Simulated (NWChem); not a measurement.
## Run report: C3H5Ga, single-point calculation

- system: C3H5Ga, multiplicity 3
- method: SVWN5/6-31G*, UKS (NWChem 7.3.0)

The run did not end well. The geometry is that of the parent species in another charge or spin state. The geometry comes from this level: PBE0-D4/def2-TZVP.

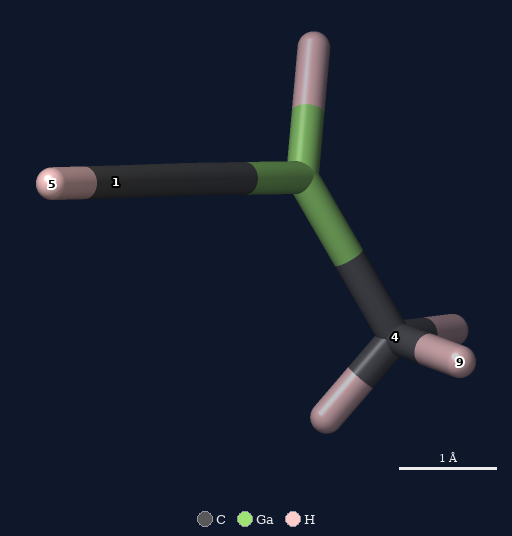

Fig. 1: The structure (stick view, seen at a tilt; atoms are numbered from 1 in the order of the input). Sticks mark near contacts. Bond lengths as drawn: C–C 1.21 Å, C–Ga 1.93 to 1.96 Å, C–H 1.07 to 1.09 Å and Ga–H 1.56 Å.

Input file
```python
from ase import Atoms
from ase.calculators.nwchem import NWChem

mol = Atoms(['C', 'C', 'Ga', 'C', 'H', 'H', 'H', 'H', 'H'], positions=[
    [1.498700, 0.816800, -2.138700],
    [0.950000, 0.745200, -1.062800],
    [0.068800, 0.611200, 0.643700],
    [-1.036100, -0.972500, 0.966400],
    [1.983700, 0.883100, -3.086100],
    [0.292600, 1.783100, 1.655500],
    [-0.451400, -1.877200, 0.782100],
    [-1.435200, -1.006300, 1.980000],
    [-1.871000, -0.983500, 0.260000],
])

calc = NWChem(
    label='struct',
    theory='dft',
    memory='2200 mb',
    basis='6-31G*',
    basispar='spherical bse',
    dft={'xc': 'slater vwn_5', 'mult': '3', 'grid': 'xfine', 'convergence': 'energy 1e-08', 'iterations': '100', 'mulliken': None},
    task='energy',
)
mol.calc = calc

e = mol.get_potential_energy()
print(f"E = {e:.6f} eV")
```

File struct.nwi
```
title "struct"

permanent_dir struct

scratch_dir struct

start struct

geometry units angstrom nocenter noautosym noautoz
  C  1.4986999999999999e+00 8.1679999999999997e-01 -2.1387000000000000e+00
  C  9.4999999999999996e-01 7.4519999999999997e-01 -1.0628000000000000e+00
  Ga 6.8800000000000000e-02 6.1119999999999997e-01 6.4370000000000005e-01
  C  -1.0361000000000000e+00 -9.7250000000000003e-01 9.6640000000000004e-01
  H  1.9837000000000000e+00 8.8310000000000000e-01 -3.0861000000000001e+00
  H  2.9260000000000003e-01 1.7830999999999999e+00 1.6555000000000000e+00
  H  -4.5140000000000002e-01 -1.8772000000000000e+00 7.8210000000000002e-01
  H  -1.4352000000000000e+00 -1.0063000000000000e+00 1.9800000000000000e+00
  H  -1.8710000000000000e+00 -9.8350000000000004e-01 2.6000000000000001e-01
end

memory 2200 mb

basis spherical bse noprint
   * library 6-31G*
end

dft
  xc slater vwn_5
  mult 3
  grid xfine
  convergence energy 1e-08
  iterations 100
  mulliken
end

task dft energy
```

Run as:
```bash
export ASE_NWCHEM_COMMAND="nwchem PREFIX.nwi > PREFIX.nwo"
python run.py
```

Output
```
0:dft energy failed:Received an Error in Communication
--------------------------------------------------------------------------
MPI_ABORT was invoked on rank 0 in communicator MPI COMM 3 DUP FROM 0
  Proc: [[34526,0],0]
  Errorcode: -1

NOTE: invoking MPI_ABORT causes Open MPI to kill all MPI processes.
You may or may not see output from other processes, depending on
exactly when Open MPI kills them.
--------------------------------------------------------------------------
ase.calculators.calculator.CalculationFailed: Calculator "nwchem" failed with command "nwchem struct.nwi > struct.nwo" failed in . with error code 255
```

Outcome

- outcome: not converged
- basis functions: 84
- hardware: 1 thread of AMD EPYC (Zen 5), 32 GiB of memory available, shared host
- wall time: 2.7 min
- peak memory: 0.14 GiB

What went wrong

The run did not converge. Its last values are not results. Notes on the run: dft energy failed.
